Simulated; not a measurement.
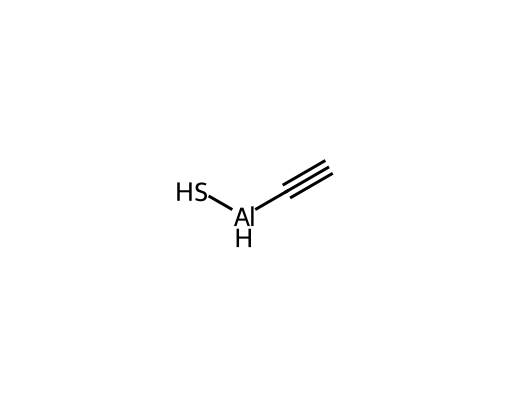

A structural formula.

Question: Write the SMILES.

Answer: C#[C][AlH][SH]

Question: Give the formula, hydrogens included.

Answer: C2H3AlS.

Question: An optimisation with PBE0-D4/def2-TZVP gave a structure of which point group?

Answer: Cs.

The parts below concern this one geometry. Atoms keep their numbers from picture to picture. Computed geometry: PBE0-D4/def2-TZVP optimisation. No frequency run is at hand to confirm it as a minimum.

**Shape**

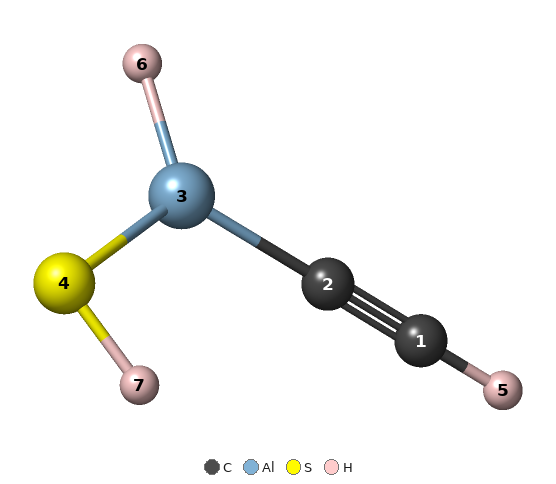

Numbered structure. No frequency run is at hand to confirm it as a minimum.

Estimate the angles C2–C1–H5, C1–C2–Al3, C2–Al3–S4, C2–Al3–H6, S4–Al3–H6, Al3–S4–H7.

```json
{"angle": "C2–C1–H5", "degrees": "179.9"}
{"angle": "C1–C2–Al3", "degrees": "179.8"}
{"angle": "C2–Al3–S4", "degrees": "118.0"}
{"angle": "C2–Al3–H6", "degrees": "123.0"}
{"angle": "S4–Al3–H6", "degrees": "119.0"}
{"angle": "Al3–S4–H7", "degrees": "92.8"}
```

**Dipole moment**

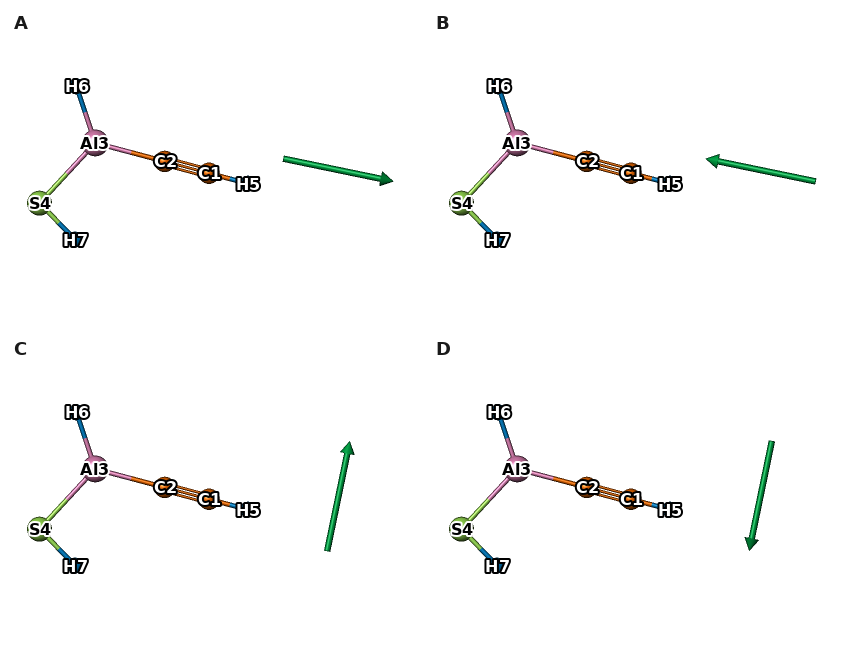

The same molecule four times, each with an arrow. No frequency run is at hand to confirm it as a minimum. Method: RKS PBE0-D4/def2-TZVP.

Question: Which arrow points along the dipole moment, from the negative to the positive end?

Answer: A. The dipole moment is 1.57 D; it points from the side of S4 to the side of H5 (the outermost atoms at the two ends).

**Electronic properties**

No frequency run is at hand to confirm it as a minimum. Method: RKS PBE0-D4/def2-TZVPP.

Predict the main results.

- HOMO energy (Kohn–Sham orbital): −7.82 eV
- LUMO energy (Kohn–Sham orbital): −1.59 eV
- HOMO–LUMO gap: 6.23 eV
- dispersion correction: −11.8 kJ/mol

**Charges**

The questions are on Mulliken charges. No frequency run is at hand to confirm it as a minimum. Level of theory: RKS PBE0-D4/def2-TZVP.

Question: Which atom carries the highest charge (most positive or least negative)?

Answer: Al3 (0.48 e).

Question: And the lowest?

Answer: S4 (−0.33 e).

Give the Mulliken charges atom by atom.

```csv
atom,value (e)
C1,−0.12
C2,−0.30
Al3,0.48
S4,−0.33
H5,0.18
H6,−0.08
H7,0.18
```

Mulliken values depend strongly on the basis set and can even reverse the polarity of a bond.

Wall time of the runs with 7 atoms in the input: PBE0-D4/def2-TZVPP, 2.8 s; PBE0-D4/def2-TZVP relaxation, 36 s. They ran on 2 threads of Arm Neoverse V1. Launch command: `dft run in.yaml --threads 2 --pin off --events-out ev --progress --plain --max-ram 4352MiB`. The times give a sense of scale, and aren't a controlled comparison. The hosts were shared with other jobs. The program was a development build.
